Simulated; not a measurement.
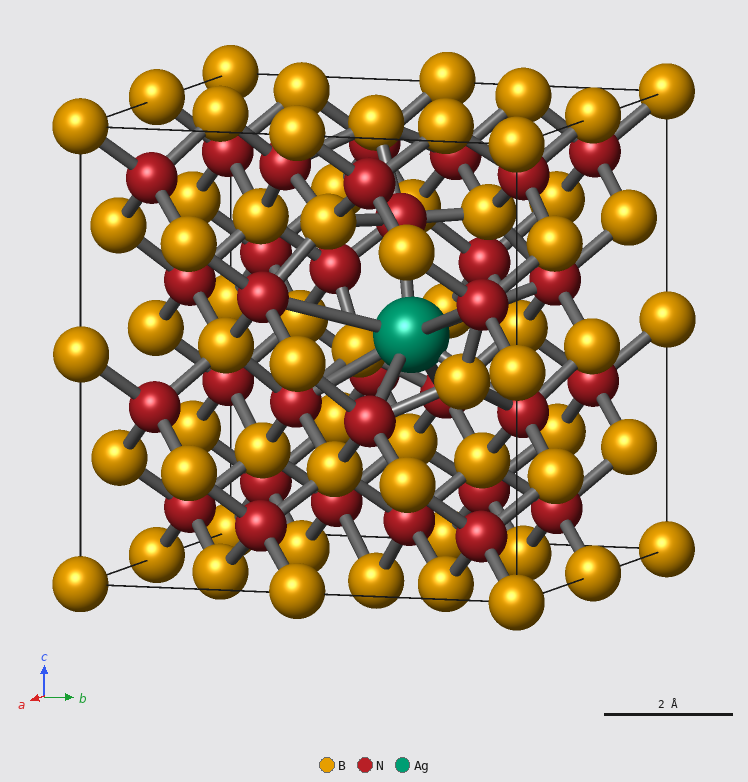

*The structure (ball-and-stick view of the cell of the calculation, seen slightly off an axis). An atom can appear more than once, as a periodic image.*

## Run report: AgB$_{32}$N$_{32}$, single-point calculation (part 1 of 2)

System: AgB$_{32}$N$_{32}$ (defect cell, 65 atoms in the cell).
Method: DFT, HSE06, PAW, plane waves (unnamed code).

Input file
```yaml
crystal:
  lattice:
    - [7.211591, 0.000000, 0.000000]
    - [0.000000, 7.211591, 0.000000]
    - [0.000000, 0.000000, 7.211591]
  atoms:
    - { symbol: B, position: [0.000012, 0.999765, 0.999877] }
    - { symbol: B, position: [0.002596, 0.002374, 0.502024] }
    - { symbol: B, position: [0.002355, 0.497591, 0.005182] }
    - { symbol: B, position: [0.999937, 0.497647, 0.501018] }
    - { symbol: B, position: [0.497861, 0.002124, 0.005199] }
    - { symbol: B, position: [0.497885, 0.999722, 0.501005] }
    - { symbol: B, position: [0.509039, 0.508810, 0.970769], spin: 0.083 }
    - { symbol: B, position: [0.451114, 0.450862, 0.466540], spin: 0.083 }
    - { symbol: B, position: [0.248472, 0.248231, 0.000949] }
    - { symbol: B, position: [0.243410, 0.243179, 0.503071] }
    - { symbol: B, position: [0.235713, 0.752012, 0.007842] }
    - { symbol: B, position: [0.247034, 0.747614, 0.501938] }
    - { symbol: B, position: [0.752279, 0.235484, 0.007810] }
    - { symbol: B, position: [0.747850, 0.246806, 0.501957] }
    - { symbol: B, position: [0.752343, 0.752092, 0.001625] }
    - { symbol: B, position: [0.809488, 0.809259, 0.452372], spin: 0.083 }
    - { symbol: B, position: [0.248794, 0.998966, 0.252253] }
    - { symbol: B, position: [0.247838, 0.998071, 0.752756] }
    - { symbol: B, position: [0.243617, 0.493684, 0.243048] }
    - { symbol: B, position: [0.241734, 0.501262, 0.755063], spin: 0.083 }
    - { symbol: B, position: [0.751257, 0.003649, 0.247181] }
    - { symbol: B, position: [0.748050, 0.000225, 0.754167] }
    - { symbol: B, position: [0.747596, 0.495842, 0.241590] }
    - { symbol: B, position: [0.758381, 0.484792, 0.782911], spin: 0.083 }
    - { symbol: B, position: [0.999213, 0.248545, 0.252259] }
    - { symbol: B, position: [0.998348, 0.247576, 0.752738] }
    - { symbol: B, position: [0.003863, 0.751004, 0.247189] }
    - { symbol: B, position: [0.000471, 0.747803, 0.754175] }
    - { symbol: B, position: [0.493923, 0.243400, 0.243033] }
    - { symbol: B, position: [0.501500, 0.241486, 0.755075], spin: 0.083 }
    - { symbol: B, position: [0.496107, 0.747358, 0.241594] }
    - { symbol: B, position: [0.485023, 0.758146, 0.782964], spin: 0.083 }
    - { symbol: N, position: [0.123582, 0.123333, 0.127209] }
    - { symbol: N, position: [0.123827, 0.123563, 0.627759] }
    - { symbol: N, position: [0.121487, 0.623094, 0.129556] }
    - { symbol: N, position: [0.121600, 0.623683, 0.625391] }
    - { symbol: N, position: [0.623358, 0.121266, 0.129547] }
    - { symbol: N, position: [0.623923, 0.121364, 0.625394] }
    - { symbol: N, position: [0.624878, 0.624639, 0.121297] }
    - { symbol: N, position: [0.370891, 0.370658, 0.123057] }
    - { symbol: N, position: [0.366201, 0.365961, 0.631018], spin: 0.083 }
    - { symbol: N, position: [0.370923, 0.875078, 0.127730] }
    - { symbol: N, position: [0.374631, 0.872668, 0.626681] }
    - { symbol: N, position: [0.875329, 0.370665, 0.127711] }
    - { symbol: N, position: [0.872924, 0.374363, 0.626683] }
    - { symbol: N, position: [0.876963, 0.876715, 0.124882] }
    - { symbol: N, position: [0.880710, 0.880469, 0.631390] }
    - { symbol: N, position: [0.371832, 0.122275, 0.377248] }
    - { symbol: N, position: [0.372381, 0.121561, 0.877495] }
    - { symbol: N, position: [0.362918, 0.618599, 0.368480] }
    - { symbol: N, position: [0.343508, 0.633852, 0.887682], spin: 0.083 }
    - { symbol: N, position: [0.875060, 0.127256, 0.377256] }
    - { symbol: N, position: [0.877048, 0.121063, 0.877513] }
    - { symbol: N, position: [0.885335, 0.623910, 0.367048] }
    - { symbol: N, position: [0.886257, 0.623192, 0.886406] }
    - { symbol: N, position: [0.122507, 0.371590, 0.377257] }
    - { symbol: N, position: [0.121818, 0.372119, 0.877487] }
    - { symbol: N, position: [0.127482, 0.874817, 0.377253] }
    - { symbol: N, position: [0.121312, 0.876783, 0.877528] }
    - { symbol: N, position: [0.618846, 0.362700, 0.368477] }
    - { symbol: N, position: [0.634100, 0.343271, 0.887665], spin: 0.083 }
    - { symbol: N, position: [0.624149, 0.885140, 0.367024] }
    - { symbol: N, position: [0.623456, 0.886013, 0.886420] }
    - { symbol: N, position: [0.595300, 0.595059, 0.774894], spin: 0.083 }
    - { symbol: Ag, position: [0.631618, 0.631487, 0.526940], spin: 0.083 }
  symmetry: { detect: false }
kpoints:
  mp_grid: { grid: [1, 1, 1], shift: [0.25, 0.25, 0.25] }
hamiltonian:
  xc: hse06
magnetization:
  spin_polarized: true
scf:
  occupations: { method: fermi_dirac, width: 0.01 }
output:
  forces: true
  eigenvalues: true
  populations: true
  eigenstates: { kpoints: [[0.25, 0.25, 0.25]], e_range: [-6.0, 6.0], localisation: true }
```

Hardware: 1 × NVIDIA H100 80GB HBM3, 4 threads of AMD EPYC, 45 GiB of memory available, shared host.

Launch command:
```bash
dft run in.yaml --threads 4 --pin off --max-ram 42750MiB --runs-dir r --events-out ev --progress --plain --backend cuda --devices 0, --max-vram 37GiB
```

The program's output
```
Pseudopotentials: kind: paw
Functional definition: HSE06
  parameter a = 0.25
  parameter omega = 0.11/bohr
  exchange = pbe_x - a*pbe_x_sr(omega) + a*exact_x_sr(omega)
  correlation = pbe_c
Crystal: 65 atoms, lattice volume = 375.054 Å³
Basis set: ecut = 420 eV, 7249 PW (Γ), exchange–correlation on 100×100×100 points (8 copies of the dense FFT grid, shifted against one another)
Bands: 203, of which v1, the nominal top of the filled ones, is band 138 counted from 1 (137 counted from 0)
Symmetry: 1 space group operations
k-points: 1
Non-local potential: B, projectors of the file, l = 0: 2, l = 1: 2, l = 2: 1
Non-local potential: N, projectors of the file, l = 0: 2, l = 1: 2, l = 2: 1
Non-local potential: Ag, projectors of the file, l = 0: 3, l = 1: 2, l = 2: 2, l = 3: 1
PAW form: soft (Blöchl's): semilocal exchange-correlation on the pseudo side does not see the compensation charge
PAW frozen core: B, regenerated for the run's functional, and the local potential with it (the file was generated under x = pbe(κ = 0.804, μ = 0.2195149727645171), c = pbe(β = 0.06672455060314922))
PAW frozen core: N, regenerated for the run's functional, and the local potential with it (the file was generated under x = pbe(κ = 0.804, μ = 0.2195149727645171), c = pbe(β = 0.06672455060314922))
PAW frozen core: Ag, regenerated for the run's functional, and the local potential with it (the file was generated under x = pbe(κ = 0.804, μ = 0.2195149727645171), c = pbe(β = 0.06672455060314922))
PAW one-centre angular grid: B, 110 points (default); XC on 64 Gauss nodes
PAW one-centre angular grid: N, 110 points (default); XC on 64 Gauss nodes
PAW one-centre angular grid: Ag, 590 points (default); XC on 96 Gauss nodes
Initial density: superposition of atomic densities (chi_scale 0.1, normalization cell, long waves kept (reshape's long-wave potential 0.40 eV rms))
Starting moments: Σ|m| = 0.996 μB on 12 of 65 sites
Initial wavefunctions: pseudopotential atomic-orbital guess
Functional: x = pbe(κ = 0.804, μ = 0.2195149727645171), c = pbe(β = 0.06672455060314922), warm-up for x = pbe(κ = 0.804, μ = 0.2195149727645171) + 0.25 (exact − pbe) at short range (hse, ω = 0.20786987370883472 Å⁻¹), c = pbe(β = 0.06672455060314922); HSE06 as pw.x's `hse` composes it (authors' and Libxc's form: `xc: wpbeh`)
iter 1 solved again at ethr=2.70e-2 eV; its pass at ethr=1.00e-1 eV (dr2=7.43e1 eV) is discarded
SCF iter   1: F=—  HF=-24943.251129 eV  |F-HF|=—  |Δ(HF+E_count)|=         —  Δρ=7.64e-2 (↑7.55e-2 ↓7.64e-2)  dr2=7.43e1  dr2_m=1.14e-1  M=0.930 μB ∫|m|=0.966 μB  β_m=0.30  ethr=2.70e-2  ⟨swp⟩=2.0  Hψ=2279  notcnv=0
preconditioner: auto → none  [insulator: Δε(μ)=0.066 eV  Ē_g=18.014 eV  σ=0.010 eV  W_gap=0.93  n_scr=92 (ndim 8)  ℏωp=31.3 eV  f_vac=0.000  D(μ)=6.74/eV (n_scr^D=32)]
SCF iter   2: F=—  HF=-24922.767961 eV  |F-HF|=—  |Δ(HF+E_count)|=    2.05e1  Δρ=3.87e-2 (↑3.87e-2 ↓3.87e-2)  dr2=1.51e1  dr2_m=6.87e-2  M=1.000 μB ∫|m|=1.032 μB  β_m=0.30  ethr=2.70e-2  ⟨swp⟩=5.0  Hψ=887  notcnv=0
SCF iter   3: F=—  HF=-24919.433642 eV  |F-HF|=—  |Δ(HF+E_count)|=    3.33e0  Δρ=2.03e-2 (↑1.99e-2 ↓2.03e-2)  dr2=3.16e0  dr2_m=2.89e-2  M=1.000 μB ∫|m|=1.040 μB  β_m=0.30  ethr=5.51e-3  ⟨swp⟩=7.0  Hψ=948  notcnv=0
SCF iter   4: F=—  HF=-24918.964865 eV  |F-HF|=—  |Δ(HF+E_count)|=   4.69e-1  Δρ=1.02e-2 (↑1.02e-2 ↓9.54e-3)  dr2=7.53e-1  dr2_m=2.92e-2  M=1.000 μB ∫|m|=1.049 μB  β_m=0.30  ethr=1.15e-3  ⟨swp⟩=6.0  Hψ=954  notcnv=0
SCF iter   5: F=—  HF=-24918.931935 eV  |F-HF|=—  |Δ(HF+E_count)|=   3.29e-2  Δρ=3.07e-3 (↑2.78e-3 ↓3.07e-3)  dr2=1.30e-1  dr2_m=8.88e-3  M=1.000 μB ∫|m|=1.057 μB  β_m=0.30  ethr=2.74e-4  ⟨swp⟩=6.0  Hψ=1038  notcnv=0
SCF iter   6: F=—  HF=-24918.932016 eV  |F-HF|=—  |Δ(HF+E_count)|=   8.06e-5  Δρ=2.24e-3 (↑2.24e-3 ↓2.04e-3)  dr2=1.66e-2  dr2_m=8.56e-3  M=1.000 μB ∫|m|=1.066 μB  β_m=0.30  ethr=4.72e-5  ⟨swp⟩=7.0  Hψ=1044  notcnv=0
SCF iter   7: F=—  HF=-24918.938992 eV  |F-HF|=—  |Δ(HF+E_count)|=   6.98e-3  Δρ=1.40e-3 (↑1.40e-3 ↓1.33e-3)  dr2=4.28e-3  dr2_m=4.49e-3  M=1.000 μB ∫|m|=1.073 μB  β_m=0.30  ethr=6.03e-6  ⟨swp⟩=6.0  Hψ=1064  notcnv=0
iter 8 solved again at ethr=8.25e-8 eV; its pass at ethr=1.56e-6 eV (dr2=2.27e-4 eV) is discarded
SCF iter   8: F=—  HF=-24918.943104 eV  |F-HF|=—  |Δ(HF+E_count)|=   4.11e-3  Δρ=9.46e-4 (↑9.46e-4 ↓9.10e-4)  dr2=2.33e-4  dr2_m=2.87e-3  M=1.000 μB ∫|m|=1.079 μB  β_m=0.30  ethr=8.25e-8  ⟨swp⟩=2.5  Hψ=1679  notcnv=0
Mixer restart at iter 8: flushing history
spin-set hold released at iteration 8 (site moments contracting): the magnetisation degrees of freedom join the quasi-Newton model from the next iteration; the mixer history was flushed
SCF iter   9: F=—  HF=-24918.945691 eV  |F-HF|=—  |Δ(HF+E_count)|=   2.59e-3  Δρ=7.80e-4 (↑7.80e-4 ↓6.94e-4)  dr2=1.55e-4  dr2_m=1.83e-3  M=1.000 μB ∫|m|=1.084 μB  β_m=0.65  ethr=8.25e-8  ⟨swp⟩=4.0  Hψ=888  notcnv=0
SCF iter  10: F=—  HF=-24918.950994 eV  |F-HF|=—  |Δ(HF+E_count)|=   5.30e-3  Δρ=4.71e-4 (↑4.71e-4 ↓2.99e-4)  dr2=8.13e-3  dr2_m=7.22e-5  M=1.000 μB ∫|m|=1.098 μB  β_m=0.38  ethr=5.65e-8  ⟨swp⟩=6.0  Hψ=1594  notcnv=0  recentre
SCF iter  11: F=—  HF=-24918.949628 eV  |F-HF|=—  |Δ(HF+E_count)|=   1.37e-3  Δρ=2.19e-4 (↑2.19e-4 ↓1.48e-4)  dr2=9.62e-5  dr2_m=1.08e-4  M=1.000 μB ∫|m|=1.098 μB  β_m=0.40  ethr=5.65e-8  ⟨swp⟩=6.0  Hψ=1481  notcnv=0
SCF iter  12: F=-24918.949822 eV  HF=-24918.949816 eV  |F-HF|=5.99e-6  |Δ(HF+E_count)|=   1.88e-4  Δρ=5.31e-5 (↑5.31e-5 ↓4.56e-5)  dr2=5.06e-6  dr2_m=6.62e-6  M=1.000 μB ∫|m|=1.102 μB  ethr=3.50e-8  ⟨swp⟩=4.0  Hψ=903  notcnv=0
SCF 1 stopped early in 12 iterations: F = -24918.949822 eV  dr2 = 5.06e-6
  greatest PAW one-centre occupation: 1.000 electrons in one spin orbital (limit 2), on the Ag atom at site 64 (counted from 0), in its partial waves of l = 1
Initial density: handed on by an earlier stage of this run
Starting moments: Σ|m| = 0.996 μB on 12 of 65 sites; this step starts from the density that it was given
Initial wavefunctions: those handed on with the density
Functional: x = pbe(κ = 0.804, μ = 0.2195149727645171) + 0.25 (exact − pbe) at short range (hse, ω = 0.20786987370883472 Å⁻¹), c = pbe(β = 0.06672455060314922); HSE06 as pw.x's `hse` composes it (authors' and Libxc's form: `xc: wpbeh`)
Exchange kernel: α = 0.2500, screened, ω = 0.2079 Å⁻¹, Wigner–Seitz truncation, v(0) = 710.6192 eV·Å³, q-mesh 1×1×1, nearest image of the exchange supercell L = 7.21 Å, pair-density grid 36×36×36, without the augmentation charges, whose exchange is taken in its separable form (sized by the pseudopotential files, 50×50×50 at the most)
Frozen-core exchange: fock
SCF iter   1: F=—  HF=-24927.850767 eV  |F-HF|=—  |Δ(HF+E_count)|=         —  Δρ=5.02e-3 (↑5.02e-3 ↓4.88e-3)  dr2=2.35e-1  dr2_m=2.54e-3  M=1.000 μB ∫|m|=1.133 μB  β_m=0.30  ethr=1.84e-8  ⟨swp⟩=12.0  Hψ=2872  notcnv=0
preconditioner: auto → none  [insulator: Δε(μ)=1.561 eV  Ē_g=19.937 eV  σ=0.010 eV  W_gap=1.00  n_scr=92 (ndim 8)  ℏωp=31.3 eV  f_vac=0.000  D(μ)=0.00/eV (n_scr^D=0)]
SCF iter   2: F=—  HF=-24927.882652 eV  |F-HF|=—  |Δ(HF+E_count)|=   3.19e-2  Δρ=3.73e-3 (↑3.73e-3 ↓3.49e-3)  dr2=9.03e-2  dr2_m=2.75e-3  M=1.000 μB ∫|m|=1.139 μB  β_m=0.46  ethr=1.84e-8  ⟨swp⟩=6.0  Hψ=1969  notcnv=0
SCF iter   3: F=—  HF=-24927.849037 eV  |F-HF|=—  |Δ(HF+E_count)|=   3.36e-2  Δρ=1.23e-3 (↑1.23e-3 ↓1.16e-3)  dr2=8.84e-3  dr2_m=5.89e-4  M=1.000 μB ∫|m|=1.143 μB  β_m=0.51  ethr=1.84e-8  ⟨swp⟩=6.0  Hψ=1935  notcnv=0
SCF iter   4: F=—  HF=-24927.847076 eV  |F-HF|=—  |Δ(HF+E_count)|=   1.96e-3  Δρ=4.82e-4 (↑4.82e-4 ↓4.30e-4)  dr2=1.46e-3  dr2_m=1.73e-4  M=1.000 μB ∫|m|=1.144 μB  β_m=0.53  ethr=1.84e-8  ⟨swp⟩=6.0  Hψ=1649  notcnv=0
SCF iter   5: F=—  HF=-24927.846883 eV  |F-HF|=—  |Δ(HF+E_count)|=   1.94e-4  Δρ=1.58e-4 (↑1.27e-4 ↓1.58e-4)  dr2=3.27e-4  dr2_m=2.45e-5  M=1.000 μB ∫|m|=1.144 μB  β_m=0.50  ethr=1.84e-8  ⟨swp⟩=5.5  Hψ=1348  notcnv=0
SCF iter   6: F=—  HF=-24927.846816 eV  |F-HF|=—  |Δ(HF+E_count)|=   6.62e-5  Δρ=8.70e-5 (↑8.70e-5 ↓7.74e-5)  dr2=4.35e-5  dr2_m=1.47e-5  M=1.000 μB ∫|m|=1.144 μB  β_m=0.56  ethr=1.84e-8  ⟨swp⟩=5.0  Hψ=933  notcnv=0
SCF iter   7: F=-24927.846819 eV  HF=-24927.846821 eV  |F-HF|=1.43e-6  |Δ(HF+E_count)|=   4.57e-6  Δρ=4.10e-5 (↑4.10e-5 ↓3.73e-5)  dr2=6.98e-6  dr2_m=3.96e-6  M=1.000 μB ∫|m|=1.145 μB  ethr=1.51e-8  ⟨swp⟩=5.0  Hψ=913  notcnv=0
SCF 2 stopped early in 7 iterations: F = -24927.846819 eV  dr2 = 6.98e-6
  Residual-converged pass: ⟨swp⟩=3.0  Hψ=946  notcnv=0  max |occ|·‖R‖ = 5.2e-6 eV (tolerance 6.7e-6 eV)  dr2=7.14e-6  dr2_m=3.98e-6  dr2_onsite=7.47e-7  max |Δocc| = 0.0e0
  greatest PAW one-centre occupation: 1.002 electrons in one spin orbital (limit 2), on the Ag atom at site 64 (counted from 0), in its partial waves of l = 1
hybrid outer 1: dexx = +1.013e-1 eV, tail = 8.36e-5 eV
SCF iter   1: F=—  HF=-24927.845455 eV  |F-HF|=—  |Δ(HF+E_count)|=         —  Δρ=2.47e-5 (↑2.47e-5 ↓2.07e-5)  dr2=2.90e-6  dr2_m=8.98e-7  M=1.000 μB ∫|m|=1.145 μB  β_m=0.30  ethr=1.52e-7  ⟨swp⟩=7.0  Hψ=1018  notcnv=0
preconditioner: auto → none  [insulator: Δε(μ)=1.591 eV  Ē_g=19.927 eV  σ=0.010 eV  W_gap=1.00  n_scr=92 (ndim 8)  ℏωp=31.3 eV  f_vac=0.000  D(μ)=0.00/eV (n_scr^D=0)]
SCF iter   2: F=—  HF=-24927.845457 eV  |F-HF|=—  |Δ(HF+E_count)|=   1.78e-6  Δρ=1.93e-5 (↑1.93e-5 ↓1.70e-5)  dr2=8.00e-7  dr2_m=6.44e-7  M=1.000 μB ∫|m|=1.145 μB  β_m=0.45  ethr=9.76e-10  ⟨swp⟩=6.0  Hψ=968  notcnv=0
SCF iter   3: F=—  HF=-24927.845458 eV  |F-HF|=—  |Δ(HF+E_count)|=   6.38e-7  Δρ=9.13e-6 (↑9.13e-6 ↓8.70e-6)  dr2=1.40e-7  dr2_m=1.95e-7  M=1.000 μB ∫|m|=1.145 μB  β_m=0.56  ethr=2.85e-10  ⟨swp⟩=7.0  Hψ=923  notcnv=0
SCF iter   4: F=—  HF=-24927.845458 eV  |F-HF|=—  |Δ(HF+E_count)|=   2.52e-7  Δρ=4.07e-6 (↑4.07e-6 ↓3.01e-6)  dr2=1.31e-7  dr2_m=3.42e-8  M=1.000 μB ∫|m|=1.145 μB  β_m=0.54  ethr=4.90e-11  ⟨swp⟩=7.0  Hψ=1185  notcnv=0  defer=1
SCF iter   5: F=—  HF=-24927.845458 eV  |F-HF|=—  |Δ(HF+E_count)|=   8.44e-9  Δρ=1.59e-6 (↑1.59e-6 ↓1.56e-6)  dr2=1.52e-8  dr2_m=3.68e-9  M=1.000 μB ∫|m|=1.145 μB  β_m=0.56  ethr=4.47e-11  ⟨swp⟩=7.0  Hψ=892  notcnv=0  defer=2
SCF iter   6: F=—  HF=-24927.845458 eV  |F-HF|=—  |Δ(HF+E_count)|=   1.08e-9  Δρ=8.43e-7 (↑8.43e-7 ↓6.89e-7)  dr2=1.71e-9  dr2_m=1.17e-9  M=1.000 μB ∫|m|=1.145 μB  β_m=0.65  ethr=7.05e-12 (applied; sched 5.37e-12)  ⟨swp⟩=6.5  Hψ=748  notcnv=0  defer=3
SCF iter   7: F=—  HF=-24927.845458 eV  |F-HF|=—  |Δ(HF+E_count)|=   1.68e-9  Δρ=2.60e-7 (↑2.60e-7 ↓2.41e-7)  dr2=7.29e-10  dr2_m=7.89e-11  M=1.000 μB ∫|m|=1.145 μB  β_m=0.64  ethr=6.48e-12 (applied; sched 1.00e-12)  ⟨swp⟩=4.5  Hψ=688  notcnv=0
SCF iter   8: F=-24927.845458 eV  HF=-24927.845458 eV  |F-HF|=1.31e-10  |Δ(HF+E_count)|=  9.82e-11  Δρ=1.32e-7 (↑1.32e-7 ↓8.99e-8)  dr2=1.76e-10  dr2_m=1.87e-11  M=1.000 μB ∫|m|=1.145 μB  ethr=6.41e-12 (applied; sched 1.00e-12)  ⟨swp⟩=2.0  Hψ=681  notcnv=0
SCF 3 converged in 8 iterations: F = -24927.845458 eV  dr2 = 1.76e-10
  Residual-converged pass: ⟨swp⟩=3.0  Hψ=713  notcnv=0  max |occ|·‖R‖ = 2.4e-7 eV (tolerance 2.7e-7 eV)  dr2=1.88e-10  dr2_m=2.07e-11  dr2_onsite=8.94e-12  max |Δocc| = 0.0e0
```

The HSE06 single point behind this (65 atoms in its input) took 58 s of wall time on one NVIDIA H100 GPU, with 4 threads of AMD EPYC 7R13. The machine was shared with other jobs. The unnamed code was a development build.
